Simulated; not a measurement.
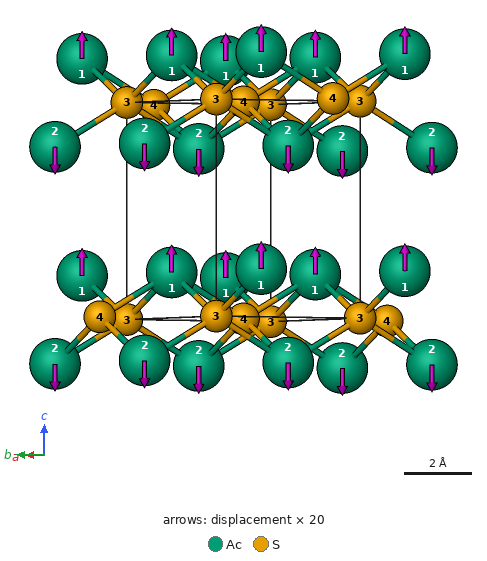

A relaxation of crystalline AcS (built on the PbO type) (coarse preliminary run). The starting structure is drawn; purple arrows show the displacements, 20 times their true length.

A ball-and-stick model of the cell of the calculation, seen from a free direction.

Case: volume 42.762 Å^3/atom.

The calculation used DFT PBE, scalar-relativistic, plane waves, PAW.

Input
```yaml
crystal:
  lattice:
    - [5.1096884551, 0.0, 0.0]
    - [0.0, 5.1096884551, 0.0]
    - [0.0, 0.0, 6.5512933658]
  atoms:
    - { symbol: Ac, position: [0.5, 0.0, 0.2089876987] }
    - { symbol: Ac, position: [0.0, 0.5, 0.7910123013] }
    - { symbol: S, position: [0.0, 0.0, 0.0] }
    - { symbol: S, position: [0.5, 0.5, 0.0] }
basis:
  ecutwfc: 600
  ecutrho_ratio: 5
kpoints:
  mp_grid: { grid: [4, 4, 4] }
hamiltonian:
  xc: pbe
scf:
  occupations: { method: gaussian, width: 0.05 }
output:
  forces: true
  stress: true
  eigenvalues: true
relax:
  f_tol: 0.04
  max_steps: 40
  cell: { stress_tol: 0.4, fix: [volume] }
```

What happened in the run?

Answer. The largest moves relative to the cell, 0.043 Å, are those of Ac1 and Ac2. Ac1 goes along +c. S stays in place. The drawn cell changes at constant volume: a = b 5.110 → 5.106 Å (−0.1 %), c 6.551 → 6.560 Å (+0.1 %). Near-neighbour distances that change, for instance: Ac1–S3 2.899 → 2.918 Å. The space group stays P4/nmm (No. 129). The energy falls by 13.4 meV per cell of the calculation in 1 accepted move (3 points after the start). Largest force component: 0.32 eV/Å at the start, 0.0027 eV/Å at the end. The pressure goes from 0.77 to 0.06 GPa. The line search rejected the trial step at point 1 of the run. At 1 point the geometry stayed and the basis and grid were re-selected for the new cell (energy shift of less than 0.05 meV per cell of the calculation at most each time).

Cost: a run of the PBE fixed-volume relaxation behind this (4 atoms in its input) took 45 s of wall time on 2 threads (processor not recorded). The program was a development build.
